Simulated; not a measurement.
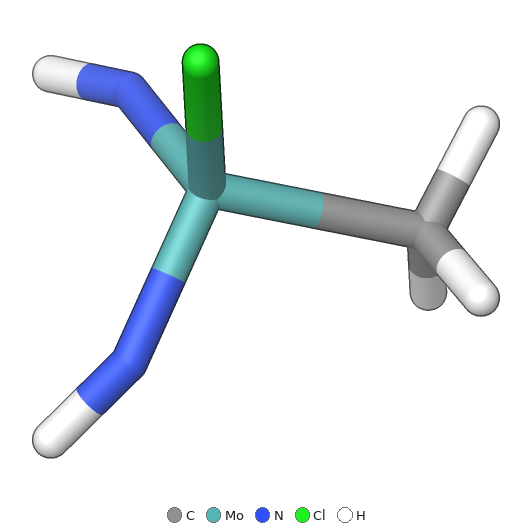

Every bond is drawn as one stick, whatever its order.

The species is neutral and a spin singlet. The computed structure is the end point of a PBE0-D4/def2-TZVP optimisation.

Description:

The molecule is CH5ClMoN2. As SMILES it reads `[CH3][Mo](=[NH])(=[NH])[Cl]`. The point group is Cs. Coordination: 1 C tetrahedral; 1 Mo tetrahedral; 2 N bent.

More results for the same structure follow; atom numbers are the same in all pictures, views and colours differ.

## Geometry

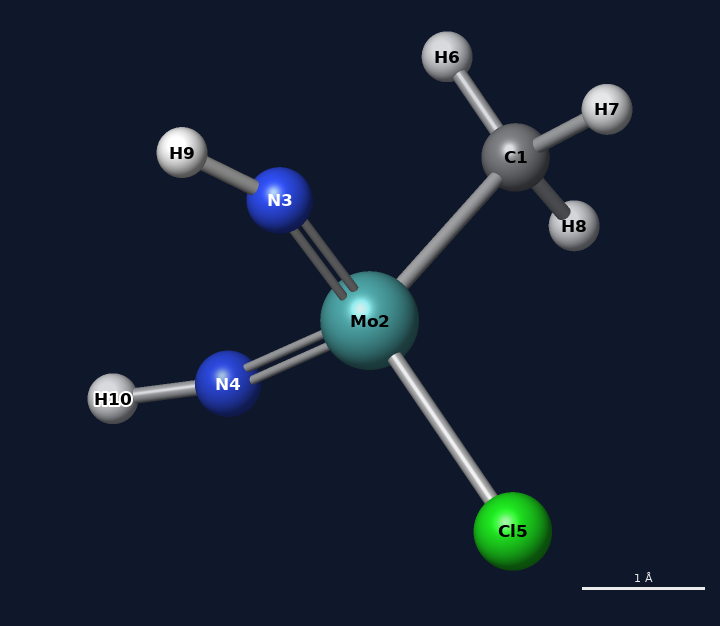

Atoms carry their numbers in the input.

What are the angles Mo2–C1–H6, Mo2–C1–H7, C1–Mo2–N3, C1–Mo2–Cl5, N3–Mo2–N4, N3–Mo2–Cl5, Mo2–N3–H9?

```
     angle  degrees
 Mo2–C1–H6    113.1
 Mo2–C1–H7    107.5
 C1–Mo2–N3    103.6
C1–Mo2–Cl5    113.2
 N3–Mo2–N4    110.4
N3–Mo2–Cl5    112.6
 Mo2–N3–H9    153.0
```

## Dipole moment

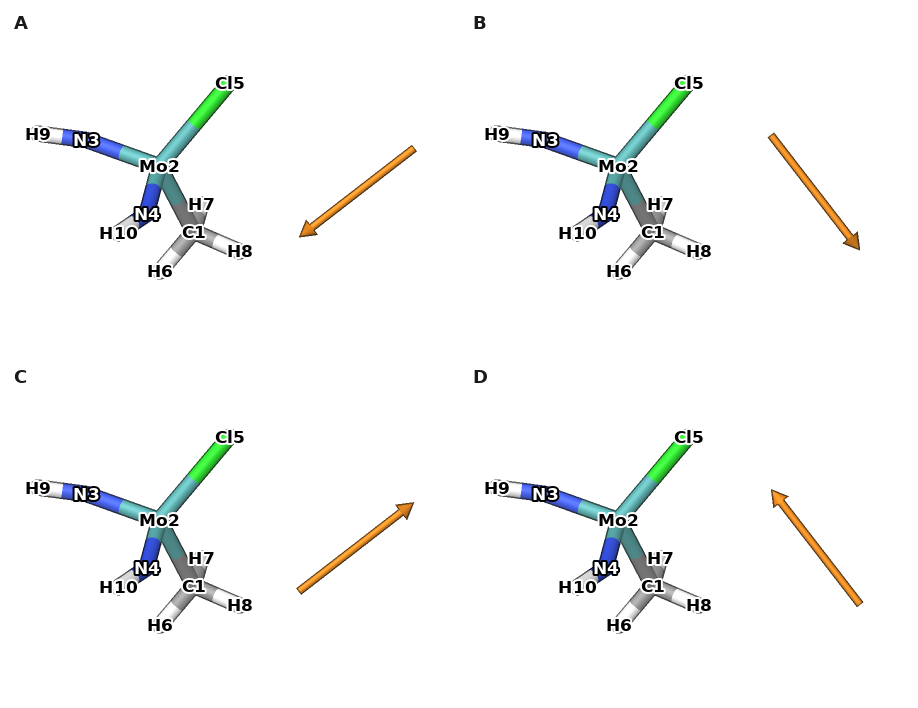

The same molecule four times, each with an arrow. Level of theory: RKS PBE0-D4/def2-TZVP, core potentials on Mo.

> Which arrow points along the dipole moment, from the negative to the positive end?

A. The dipole moment is 2.76 D; it points from the side of Cl5 to the side of H9, H10 (the outermost atoms at the two ends).

## Thermal motion

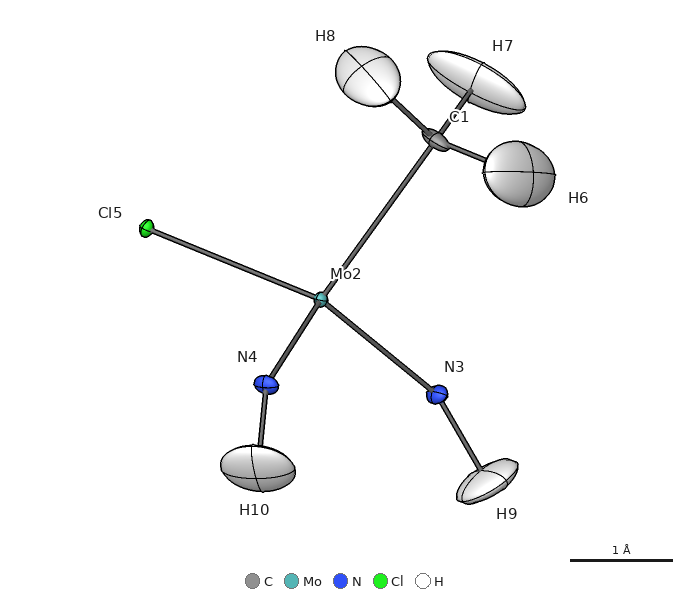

Displacement ellipsoids at the 50 % level, from the internal vibrations of the free molecule (harmonic, no overall translation or rotation; no half-axis is drawn under 0.075 Å). Vibrations computed with RKS PBE0-D4/def2-TZVP, core potentials on Mo. Temperature: 298 K.

> Which atom has the largest mean-square displacement?

H6, with U_eq = 0.0625 Å².

> Does H8 move more along its bond or across it?

Across it: the root-mean-square amplitude is 0.102 Å along the bond and up to 0.356 Å across, since bending and torsion are softer than stretching.

List U_eq and the three principal root-mean-square amplitudes for each kind of atom.

```json
{"atom": "C1", "U_eq (Å²)": "0.0068", "rms amplitudes (Å)": "0.052, 0.064, 0.117"}
{"atom": "Mo2", "U_eq (Å²)": "0.00059", "rms amplitudes (Å)": "0.018, 0.025, 0.029"}
{"atom": "N3, N4", "U_eq (Å²)": "0.0045", "rms amplitudes (Å)": "0.040, 0.064, 0.088"}
{"atom": "Cl5", "U_eq (Å²)": "0.0023", "rms amplitudes (Å)": "0.040, 0.042, 0.059"}
{"atom": "H6", "U_eq (Å²)": "0.0625", "rms amplitudes (Å)": "0.114, 0.210, 0.361"}
{"atom": "H7, H8", "U_eq (Å²)": "0.0567", "rms amplitudes (Å)": "0.094, 0.185, 0.356"}
{"atom": "H9, H10", "U_eq (Å²)": "0.0382", "rms amplitudes (Å)": "0.083, 0.222, 0.241"}
```

## Charges

The questions are on Mulliken charges. Method: RKS B3LYP-D4/def2-TZVPP, core potentials on Mo.

Give the Mulliken charges atom by atom.

```
atom  value (e)
  C1      −0.46
 Mo2       1.28
  N3      −0.58
  N4      −0.58
 Cl5      −0.36
  H6       0.11
  H7       0.12
  H8       0.12
  H9       0.17
 H10       0.17
```

Mulliken values depend strongly on the basis set and can even reverse the polarity of a bond.

Wall times with 10 atoms in the input: B3LYP-D4/def2-TZVPP single point, 3 s; PBE0-D4/def2-TZVP relaxation, 16 s; PBE0-D4/def2-TZVP vibrational analysis, 87 s. They ran on 4 threads of Intel Xeon 6975P-C. Launch command: `dft run in.yaml --threads 4 --pin off --events-out ev --progress --plain --max-ram 10444MiB`. The times give a sense of scale, and aren't a controlled comparison. The hosts were shared, and the program was a development build.
